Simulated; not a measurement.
**Ba on Mo(110): change of the work function**

How does one ordered layer of Ba (hollow site) change the work function of Mo(110), and what dipole does each adsorbate carry?

Program: an electronic-structure code. Level of theory: plane-wave DFT, PBE, built-in PAW. Results are calculated unless marked as measured.

**1. The starting structure**

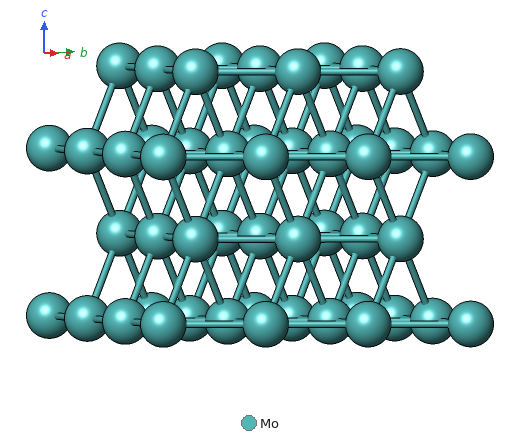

Start, viewed from the side, with the c axis up; molybdenum teal. 3×3×1 cells are drawn. Some periodic images of atoms are drawn too.

The cell holds 4 atoms: 4 Mo. Cell: a = 2.728 Å, b = 2.728 Å, c = 24.682 Å, α = 90.0°, β = 90.0°, γ = 70.5°. Vacuum lies along c.

**2. The clean slab**

The bare slab comes first, as the zero from which every change is counted. The two lowest layers are held at bulk places and the upper ones relax. The dipole correction removes the false field that a one-sided slab makes across the periodic vacuum, so each face gets a flat vacuum level of its own.

input.yaml reads:

```yaml
crystal:
  lattice:
    - [2.2273863607, -1.575, 0.0]
    - [2.2273863607, 1.575, 0.0]
    - [0.0, 0.0, 24.6821590822]
  atoms:
    - { symbol: Mo, position: [0.0, 0.0, 0.3646358477] }
    - { symbol: Mo, position: [0.5, 0.5, 0.4548786159] }
    - { symbol: Mo, position: [0.0, 0.0, 0.5451213841] }
    - { symbol: Mo, position: [0.5, 0.5, 0.6353641523] }
kpoints:
  mp_grid: { grid: [12, 12, 1] }
hamiltonian:
  xc: pbe
scf:
  occupations: { method: fermi_dirac, width: 0.1 }
  convergence: { dr2_threshold: 1.0e-08 }
efield:
  axis: 3
  dipole_correction: true
  ramp_position: 0.97
  ramp_width: 0.06
relax:
  f_tol: 0.02
  max_steps: 60
  constraints: [{ sites: [0, 1] }]
output:
  write_potential: true
  write_density: true
  volumetric_format: npy
```

Launch:

```bash
$ dft run input.yaml --threads 4 --pin off --max-ram 6144MiB --backend cpu --events-out ev --progress --plain --runs-dir out
```

Numbers of over 12 decimals in the logs are rounded to 6 here.

What it wrote:

```text
Engine: dft, x86_64-unknown-linux-gnu
Pseudopotentials: kind: paw
Pseudopotential: Mo, paw, valence charge 14, recommended cutoff 420 eV (normal), Mo.paw
Functional definition: PBE
  parameter kappa = 0.804
  parameter beta = 0.066725
  exchange = pbe_x(kappa = kappa, mu = beta*pi^2/3)
  correlation = pbe_c(beta = beta)
Crystal: 4 atoms, lattice volume = 173.177 Å³
Basis set: ecut = 420 eV, 3445 PW (Γ), exchange–correlation on 40×40×360 points (8 copies of the dense FFT grid, shifted against one another)
Bands: 34, of which v1, the nominal top of the filled ones, is band 28 counted from 1 (27 counted from 0)
Symmetry: 4 space group operations
k-points: 43 of 144
Non-local potential: Mo, projectors of the file, l = 0: 3, l = 1: 2, l = 2: 2, l = 3: 1
PAW form: soft (Blöchl's): semilocal exchange-correlation on the pseudo side does not see the compensation charge
PAW one-centre angular grid: Mo, 590 points (default); XC on 64 Gauss nodes
Initial density: superposition of atomic densities (neutral atoms: chi_scale 0, normalization atom), corrected by the library's trained network
Initial wavefunctions: pseudopotential atomic-orbital guess
Functional: x = pbe(κ = 0.804, μ = 0.219515), c = pbe(β = 0.066725)
SCF iter   1: F=—  HF=-19821.647127 eV  |F-HF|=—  |Δ(HF+E_count)|=         —  Δρ=3.78e-3  dr2=1.40e-1  ethr=1.77e-3  p=0.000 e·Å  D=1.43e-13 V/Å  ΔV_dip=-0.00 eV  dr2_dipole=1.17e-6  V_vac-E_F(+/−)=4.86/4.86 eV  ⟨swp⟩=8.9  Hψ=15645  notcnv=0  defer=5
efield: sawtooth ramp at fractional position 0.9700 (set: `efield.ramp_position`, or a place that a band, a saddle search or an elastic batch's reference lends), width 0.0600; the density the first Hamiltonian is built on has a dipole p = 0.000 e·Å; the dipole correction subtracts the counter field D = 1.43e-13 V/Å, which shifts the + side's vacuum level by -0.00 eV against the − side's; the planar-averaged density in the ramp window peaks in size at 1.4e-5 e/Å³
automatic band count: the SCF goes on with 40 bands, as 34 were too few: the levels above may hold too much charge
preconditioner: auto → LDOS  [metal: Δε(μ)=0.026 eV  Ē_g=5.170 eV  σ=0.100 eV  W_gap=0.07  n_scr=16 (ndim 8)  ℏωp=13.8 eV  f_vac=0.563  D(μ)=3.57/eV (n_scr^D=14)  β→1.0]
SCF iter   2: F=—  HF=-19821.643450 eV  |F-HF|=—  |Δ(HF+E_count)|=   3.68e-3  Δρ=1.93e-3  dr2=1.96e-2  ethr=2.50e-4  p=0.000 e·Å  D=4.94e-6 V/Å  ΔV_dip=-0.00 eV  dr2_dipole=1.04e-6  V_vac-E_F(+/−)=4.70/4.70 eV  ⟨swp⟩=2.1  Hψ=2763  notcnv=0  defer=21
SCF iter   3: F=—  HF=-19821.641430 eV  |F-HF|=—  |Δ(HF+E_count)|=   2.02e-3  Δρ=5.02e-4  dr2=1.45e-3  ethr=3.50e-5  p=0.000 e·Å  D=3.71e-6 V/Å  ΔV_dip=-0.00 eV  dr2_dipole=1.26e-7  V_vac-E_F(+/−)=4.72/4.72 eV  ⟨swp⟩=2.2  Hψ=2388  notcnv=0  defer=21
SCF iter   4: F=—  HF=-19821.641197 eV  |F-HF|=—  |Δ(HF+E_count)|=   2.33e-4  Δρ=1.36e-4  dr2=7.48e-5  ethr=2.60e-6  p=0.000 e·Å  D=1.73e-6 V/Å  ΔV_dip=-0.00 eV  dr2_dipole=3.25e-8  V_vac-E_F(+/−)=4.71/4.71 eV  ⟨swp⟩=3.0  Hψ=2598  notcnv=0  defer=21
SCF iter   5: F=—  HF=-19821.641215 eV  |F-HF|=—  |Δ(HF+E_count)|=   1.83e-5  Δρ=3.96e-5  dr2=6.14e-6  ethr=1.34e-7  p=0.000 e·Å  D=1.85e-7 V/Å  ΔV_dip=-0.00 eV  dr2_dipole=7.75e-10  V_vac-E_F(+/−)=4.70/4.70 eV  ⟨swp⟩=2.6  Hψ=2473  notcnv=0  defer=21
SCF iter   6: F=—  HF=-19821.641292 eV  |F-HF|=—  |Δ(HF+E_count)|=   7.68e-5  Δρ=1.55e-5  dr2=8.69e-7  ethr=1.10e-8  p=-0.000 e·Å  D=-1.03e-7 V/Å  ΔV_dip=0.00 eV  dr2_dipole=1.62e-12  V_vac-E_F(+/−)=4.70/4.70 eV  ⟨swp⟩=2.1  Hψ=2399  notcnv=0  defer=21
SCF iter   7: F=—  HF=-19821.641293 eV  |F-HF|=—  |Δ(HF+E_count)|=   4.78e-7  Δρ=4.02e-6  dr2=7.39e-8  ethr=1.55e-9  p=-0.000 e·Å  D=-1.28e-7 V/Å  ΔV_dip=0.00 eV  dr2_dipole=3.88e-11  V_vac-E_F(+/−)=4.69/4.69 eV  ⟨swp⟩=2.1  Hψ=2305  notcnv=0  defer=21
SCF iter   8: F=-19821.641293 eV  HF=-19821.641293 eV  |F-HF|=4.33e-9  |Δ(HF+E_count)|=   8.37e-8  Δρ=1.48e-6  dr2=6.66e-9  ethr=1.79e-11  p=-0.000 e·Å  D=-2.47e-8 V/Å  ΔV_dip=0.00 eV  dr2_dipole=1.50e-12  V_vac-E_F(+/−)=4.69/4.69 eV  ⟨swp⟩=10.7  Hψ=11454  notcnv=0
SCF 1 converged in 8 iterations: F = -19821.641293 eV  dr2 = 6.66e-9
  greatest PAW one-centre occupation: 0.998 electrons in one spin orbital (limit 2), on the Mo atom at site 3 (counted from 0), in its partial waves of l = 0
relax step   1: F+E_penalty+E_count = -19821.64129266 eV  Δ(F+E_penalty+E_count) = +0.000e0 eV  max|allowed force component| = 6.071e-1 eV/Å  Δτ_max = 0.0000 Å  (8 SCF iters, accepted)
Bands: 40, of which v1, the nominal top of the filled ones, is band 28 counted from 1 (27 counted from 0)
Initial density: handed on by an earlier stage of this run
Initial wavefunctions: those handed on with the density
iter 1 solved again at ethr=6.81e-4 eV; its pass at ethr=3.10e-3 eV (dr2=3.81e-1 eV) is discarded
SCF iter   1: F=—  HF=-19821.655297 eV  |F-HF|=—  |Δ(HF+E_count)|=         —  Δρ=9.01e-3  dr2=3.79e-1  ethr=6.81e-4  p=0.000 e·Å  D=7.11e-7 V/Å  ΔV_dip=-0.00 eV  dr2_dipole=2.16e-3  V_vac-E_F(+/−)=4.71/4.71 eV  ⟨swp⟩=1.6  Hψ=6582  notcnv=0  defer=26
efield: sawtooth ramp at fractional position 0.9700 (set: `efield.ramp_position`, or a place that a band, a saddle search or an elastic batch's reference lends), width 0.0600; the density the first Hamiltonian is built on has a dipole p = 0.000 e·Å; the dipole correction subtracts the counter field D = 7.11e-7 V/Å, which shifts the + side's vacuum level by -0.00 eV against the − side's; the planar-averaged density in the ramp window peaks in size at 3.6e-6 e/Å³
preconditioner: auto → LDOS  [metal: Δε(μ)=0.032 eV  Ē_g=5.280 eV  σ=0.100 eV  W_gap=0.08  n_scr=16 (ndim 8)  ℏωp=13.8 eV  f_vac=0.569  D(μ)=3.64/eV (n_scr^D=14)  β→1.0]
SCF iter   2: F=—  HF=-19821.637647 eV  |F-HF|=—  |Δ(HF+E_count)|=   1.76e-2  Δρ=4.01e-3  dr2=1.08e-1  ethr=6.78e-4  p=0.007 e·Å  D=7.44e-3 V/Å  ΔV_dip=-0.18 eV  dr2_dipole=1.22e-3  V_vac-E_F(+/−)=4.51/4.69 eV  ⟨swp⟩=2.3  Hψ=2710  notcnv=0  defer=26
SCF iter   3: F=—  HF=-19821.629265 eV  |F-HF|=—  |Δ(HF+E_count)|=   8.38e-3  Δρ=1.79e-3  dr2=1.82e-2  ethr=1.92e-4  p=0.006 e·Å  D=6.37e-3 V/Å  ΔV_dip=-0.16 eV  dr2_dipole=2.87e-4  V_vac-E_F(+/−)=4.55/4.71 eV  ⟨swp⟩=2.4  Hψ=3010  notcnv=0  defer=26
SCF iter   4: F=—  HF=-19821.625513 eV  |F-HF|=—  |Δ(HF+E_count)|=   3.75e-3  Δρ=4.20e-4  dr2=7.00e-4  ethr=3.26e-5  p=0.007 e·Å  D=7.29e-3 V/Å  ΔV_dip=-0.18 eV  dr2_dipole=1.75e-5  V_vac-E_F(+/−)=4.52/4.70 eV  ⟨swp⟩=3.0  Hψ=2790  notcnv=0  defer=26
[...]
SCF iter   4: F=—  HF=-19821.662286 eV  |F-HF|=—  |Δ(HF+E_count)|=   6.42e-4  Δρ=2.74e-4  dr2=4.17e-4  ethr=7.86e-6  p=0.005 e·Å  D=5.32e-3 V/Å  ΔV_dip=-0.13 eV  dr2_dipole=6.02e-5  V_vac-E_F(+/−)=4.57/4.70 eV  ⟨swp⟩=3.5  Hψ=3103  notcnv=0  defer=26
SCF iter   5: F=—  HF=-19821.662246 eV  |F-HF|=—  |Δ(HF+E_count)|=   3.95e-5  Δρ=7.82e-5  dr2=1.95e-5  ethr=7.44e-7  p=0.005 e·Å  D=5.03e-3 V/Å  ΔV_dip=-0.12 eV  dr2_dipole=1.52e-6  V_vac-E_F(+/−)=4.57/4.70 eV  ⟨swp⟩=2.5  Hψ=2528  notcnv=0  defer=26
SCF iter   6: F=—  HF=-19821.662254 eV  |F-HF|=—  |Δ(HF+E_count)|=   7.48e-6  Δρ=2.97e-5  dr2=1.83e-6  ethr=3.48e-8  p=0.005 e·Å  D=4.92e-3 V/Å  ΔV_dip=-0.12 eV  dr2_dipole=6.12e-9  V_vac-E_F(+/−)=4.57/4.70 eV  ⟨swp⟩=2.1  Hψ=2353  notcnv=0  defer=26
SCF iter   7: F=—  HF=-19821.662328 eV  |F-HF|=—  |Δ(HF+E_count)|=   7.41e-5  Δρ=1.27e-5  dr2=5.22e-7  ethr=3.27e-9  p=0.005 e·Å  D=4.84e-3 V/Å  ΔV_dip=-0.12 eV  dr2_dipole=2.78e-8  V_vac-E_F(+/−)=4.58/4.70 eV  ⟨swp⟩=2.2  Hψ=2457  notcnv=0  defer=26
SCF iter   8: F=—  HF=-19821.662328 eV  |F-HF|=—  |Δ(HF+E_count)|=   8.19e-8  Δρ=2.77e-6  dr2=3.21e-8  ethr=9.32e-10  p=0.005 e·Å  D=4.83e-3 V/Å  ΔV_dip=-0.12 eV  dr2_dipole=1.62e-9  V_vac-E_F(+/−)=4.58/4.70 eV  ⟨swp⟩=2.8  Hψ=3060  notcnv=0  defer=26
SCF iter   9: F=-19821.662328 eV  HF=-19821.662328 eV  |F-HF|=6.68e-9  |Δ(HF+E_count)|=   1.91e-8  Δρ=8.01e-7  dr2=1.26e-9  ethr=1.79e-11  p=0.005 e·Å  D=4.82e-3 V/Å  ΔV_dip=-0.12 eV  dr2_dipole=9.15e-14  V_vac-E_F(+/−)=4.58/4.70 eV  ⟨swp⟩=10.0  Hψ=11131  notcnv=0
SCF 3 converged in 9 iterations: F = -19821.662328 eV  dr2 = 1.26e-9
relax step   3: F+E_penalty+E_count = -19821.66232783 eV  Δ(F+E_penalty+E_count) = -2.104e-2 eV  max|allowed force component| = 1.718e-1 eV/Å  Δτ_max = 0.0695 Å  (9 SCF iters, accepted)
SCF iter   1: F=—  HF=-19821.663910 eV  |F-HF|=—  |Δ(HF+E_count)|=         —  Δρ=8.39e-4  dr2=3.50e-3  ethr=6.23e-5  p=0.005 e·Å  D=4.82e-3 V/Å  ΔV_dip=-0.12 eV  dr2_dipole=1.17e-4  V_vac-E_F(+/−)=4.57/4.69 eV  ⟨swp⟩=2.4  Hψ=3395  notcnv=0  defer=26
efield: sawtooth ramp at fractional position 0.9700 (set: `efield.ramp_position`, or a place that a band, a saddle search or an elastic batch's reference lends), width 0.0600; the density the first Hamiltonian is built on has a dipole p = 0.005 e·Å; the dipole correction subtracts the counter field D = 4.82e-3 V/Å, which shifts the + side's vacuum level by -0.12 eV against the − side's; the planar-averaged density in the ramp window peaks in size at 4.2e-6 e/Å³
preconditioner: auto → LDOS  [metal: Δε(μ)=0.010 eV  Ē_g=5.198 eV  σ=0.100 eV  W_gap=0.02  n_scr=16 (ndim 8)  ℏωp=13.8 eV  f_vac=0.567  D(μ)=3.47/eV (n_scr^D=14)  β→1.0]
SCF iter   2: F=—  HF=-19821.663777 eV  |F-HF|=—  |Δ(HF+E_count)|=   1.33e-4  Δρ=4.26e-4  dr2=1.37e-3  ethr=6.24e-6  p=0.004 e·Å  D=4.06e-3 V/Å  ΔV_dip=-0.10 eV  dr2_dipole=2.10e-5  V_vac-E_F(+/−)=4.60/4.70 eV  ⟨swp⟩=2.0  Hψ=2569  notcnv=0  defer=26
SCF iter   3: F=—  HF=-19821.663680 eV  |F-HF|=—  |Δ(HF+E_count)|=   9.70e-5  Δρ=1.70e-4  dr2=1.67e-4  ethr=2.44e-6  p=0.004 e·Å  D=4.18e-3 V/Å  ΔV_dip=-0.10 eV  dr2_dipole=3.14e-6  V_vac-E_F(+/−)=4.59/4.69 eV  ⟨swp⟩=2.0  Hψ=2242  notcnv=0  defer=26
SCF iter   4: F=—  HF=-19821.663648 eV  |F-HF|=—  |Δ(HF+E_count)|=   3.18e-5  Δρ=4.02e-5  dr2=5.54e-6  ethr=2.98e-7  p=0.004 e·Å  D=4.07e-3 V/Å  ΔV_dip=-0.10 eV  dr2_dipole=5.62e-7  V_vac-E_F(+/−)=4.60/4.70 eV  ⟨swp⟩=3.4  Hψ=3025  notcnv=0  defer=26
SCF iter   5: F=—  HF=-19821.663725 eV  |F-HF|=—  |Δ(HF+E_count)|=   7.67e-5  Δρ=1.24e-5  dr2=5.73e-7  ethr=9.89e-9  p=0.004 e·Å  D=3.99e-3 V/Å  ΔV_dip=-0.10 eV  dr2_dipole=4.20e-8  V_vac-E_F(+/−)=4.60/4.70 eV  ⟨swp⟩=2.7  Hψ=2633  notcnv=0  defer=26
SCF iter   6: F=—  HF=-19821.663725 eV  |F-HF|=—  |Δ(HF+E_count)|=   2.10e-7  Δρ=3.79e-6  dr2=5.81e-8  ethr=1.02e-9  p=0.004 e·Å  D=3.95e-3 V/Å  ΔV_dip=-0.10 eV  dr2_dipole=2.24e-9  V_vac-E_F(+/−)=4.60/4.70 eV  ⟨swp⟩=2.3  Hψ=2322  notcnv=0  defer=26
SCF iter   7: F=-19821.663725 eV  HF=-19821.663725 eV  |F-HF|=3.88e-9  |Δ(HF+E_count)|=   3.99e-8  Δρ=1.54e-6  dr2=8.18e-9  ethr=1.79e-11  p=0.004 e·Å  D=3.94e-3 V/Å  ΔV_dip=-0.10 eV  dr2_dipole=2.47e-10  V_vac-E_F(+/−)=4.60/4.70 eV  ⟨swp⟩=10.8  Hψ=11509  notcnv=0
SCF 4 converged in 7 iterations: F = -19821.663725 eV  dr2 = 8.18e-9
relax step   4: F+E_penalty+E_count = -19821.66372504 eV  Δ(F+E_penalty+E_count) = -1.397e-3 eV  max|allowed force component| = 6.159e-3 eV/Å  Δτ_max = 0.0105 Å  (7 SCF iters, accepted)
NSCF: frozen V_eff on 43 k-points
the band table was solved once a step of the walk had ended and its energy, with any forces and stress, was formed, with the checks that follow a solve (8303 applications of the Hamiltonian). They found nothing against the state; the energy, forces and stress were not computed again (output.eigenvalues in the input reference)
WARN: The input density's exchange-correlation potential varies sharply where the density is thin. Do not read a vacuum level from v_tot or v_xc, or from such a field of the output density. On a cell that repeats whose density bears no net charge and no dipole along the vacuum's axis use v_es (v_loc + v_h of the components); under efield.dipole_correction with no amplitude use v_es + v_field, which holds any external [...]
SCF converged after 7 iterations
Free energy (F): -19821.663725 eV
Harris-Foulkes:  -19821.663725 eV  (|F-HF|=3.88e-9)
Internal energy: -19821.546906 eV  (E = F + TS)
E sigma→0 (E₀):  -19821.605316 eV
Entropy (-TS):   -0.116819 eV (-29.205 meV/atom)
Fermi energy:    4.749028 eV
Dipole field:    D = 0.003959 V/Å  (p = 0.003788 e·Å, saw-weighted, corrected)
Work function:   Φ+ = 4.5982 eV   Φ− = 4.6959 eV
Levels:          The Fermi level and band energies are counted from a zero that moves with the ramp; work functions are not
--- Per-component energies (eV) ---
  E_band       = -1128.803125
  E_kinetic    = 1758.636080
  E_local      = -73076.344861  (includes V_loc(G=0)·N_el)
  E_nonlocal   = 573.008627
  E_hartree    = 35551.714979
  E_xc         = -730.509319
  E_vxc        = -911.323819  (∫ρ·V_xc dr)
  E_paw        = -12805.328643  (= ΣΔE_a)
  E_vpaw       = -576.218630  (= ΣTr[D̂ρ^β])
  E_aug_tail   = 0.000170  (compensation charges beyond the density's cutoff)
  E_efield     = 0.000007  (sawtooth field / dipole correction)
  E_vefield    = 0.002053  (∫n·V_field dr)
  E_ewald      = 28907.276053
  E_smearing   = -0.116819  (= −TS)
  E_closure    = -0.000000  (closes the sum)
  Σ components = -19821.663725   (vs F -19821.663725, Δ=0.00e0)
--- Forces (eV/Å), atoms counted from 1 ---
  atom   1  Mo     0.00000000     0.00000000     0.48968526
  atom   2  Mo     0.00000000    -0.00000000    -0.48732789
  atom   3  Mo     0.00000000    -0.00000000    -0.00615890
  atom   4  Mo     0.00000000     0.00000000     0.00374712
  max |Σ_I F_I| component: 5.44e-5 eV/Å
--- Band table (eV; the first three rows and the last of 43) ---
  k-point 0: bands = [... 24 lower, 3.2679, 3.3587, 3.5222, 3.7666, 4.8655, 5.1015, 5.8499, 5.9160, ... 8 higher]
  k-point 1: bands = [... 24 lower, 3.1262, 3.2374, 3.5562, 3.9741, 4.5550, 5.1890, 5.4643, 5.7715, ... 8 higher]
  k-point 2: bands = [... 24 lower, 2.9540, 3.0742, 3.7021, 3.9784, 4.4501, 4.6794, 5.6510, 5.7078, ... 8 higher]
  k-point 42: bands = [... 24 lower, 3.2412, 5.2680, 5.2859, 5.5507, 5.7353, 6.1980, 7.4154, 7.7053, ... 8 higher]
--- Relaxed structure (4 steps of the walk, 3 accepted, 0 SCFs on fresh bases) ---
  F+E_penalty+E_count = -19821.66372504 eV   max|allowed force component| = 6.159e-3 eV/Å
  atoms:
    - { symbol: Mo, position: [0.0, 0.0, 0.364636] }
    - { symbol: Mo, position: [0.500000, 0.500000, 0.454879] }
    - { symbol: Mo, position: [-3.9181017227527534e-19, 3.9181017227527534e-19, 0.546022] }
    - { symbol: Mo, position: [0.500000, 0.500000, 0.632974] }
```

The job ended after 14 s (4 threads of Intel Xeon Platinum 8488C (Sapphire Rapids), shared host; peak memory 0.67 GiB; 56 s of CPU time).

The steps of the relaxation:

| step | energy less that of the first step (eV) | largest force component (eV/Å) |
| --- | --- | --- |
| 1 | 0.0000 | 0.6071 |
| 2 | 0.0156 | 0.8030 |
| 3 | -0.0210 | 0.1718 |
| 4 | -0.0224 | 0.0062 |

Relaxation step 2 was tried and not accepted.

The run keeps the 4 symmetry operations that it works with, so distortions that break them were not tested.

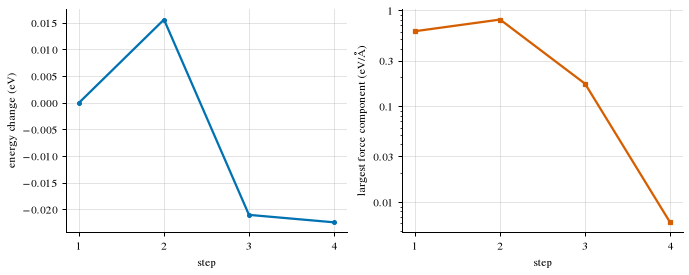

Energy and largest force along the relaxation.

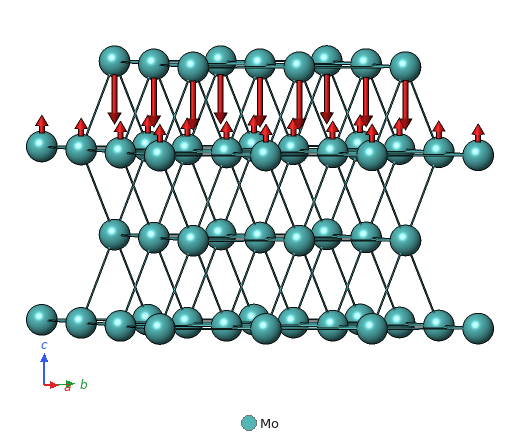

Displacements in the relaxation, exaggerated; the longest in the cell stands for 0.06 Å. 3×3×1 cells are drawn. Some periodic images of atoms are drawn too.

The atoms that moved most (Å):

```csv
atom,dx,dy,dz,length
Mo4,0.000,0.000,-0.059,0.059
Mo3,0.000,0.000,0.022,0.022
```

Final coordinates:

```xyz
4
Lattice="2.2274 -1.5750 0.0000 2.2274 1.5750 0.0000 0.0000 0.0000 24.6822" Properties=species:S:1:pos:R:3
Mo    0.0000    0.0000    9.0000
Mo    2.2274    0.0000   11.2274
Mo    0.0000    0.0000   13.4770
Mo    2.2274    0.0000   15.6232
```

This step gave:

```
energy at zero smearing        : -19821.6053 eV
work function, upper face      : 4.598 eV
work function, lower face      : 4.696 eV
dipole along the normal        : 0.003788 e·Å
step between the vacuum levels : -0.09770 eV
```

Running mean over 2.227 Å of the planar mean; the ramp of the sawtooth is left out. Electron's electrostatic potential energy less the Fermi level against z:

```csv
z (Å),electron's electrostatic potential energy less the Fermi level (eV)
4,4.69
5,4.68
6,4.55
7,3.21
8,-5.98
9,-12.4
10,-12.7
11,-12.9
12,-12.7
13,-12.8
14,-13.4
15,-13.3
16,-11.5
17,-1.49
18,3.99
19,4.54
20,4.59
21,4.60
```

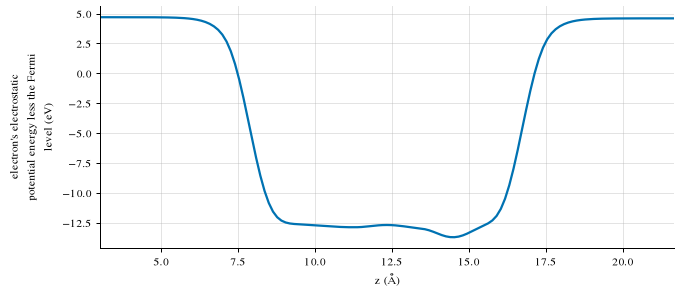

Electron's electrostatic potential energy less the Fermi level, plotted against z.

The relaxation took 4 steps and lowered the energy by 0.022 eV; the largest force on the free atoms ends at 0.0062 eV/Å.

The work function of the upper face is 4.60 eV.

[end of part 1 of 2]

[Logs are printed without paths, hosts, clocks, repeated set-up lines and the standing remarks that a program may print on its own settings, such as how far it seeks lower states.]

[Hosts, paths, dates, database ids (printed as entryN), source tags and the programs' standing remarks are cut or masked in the printed files.]

[Maps of the electrostatic potential energy from the program leave out the sawtooth potential of an applied field or a dipole correction, so their vacuum need not be flat; planar profiles and work functions include it.]
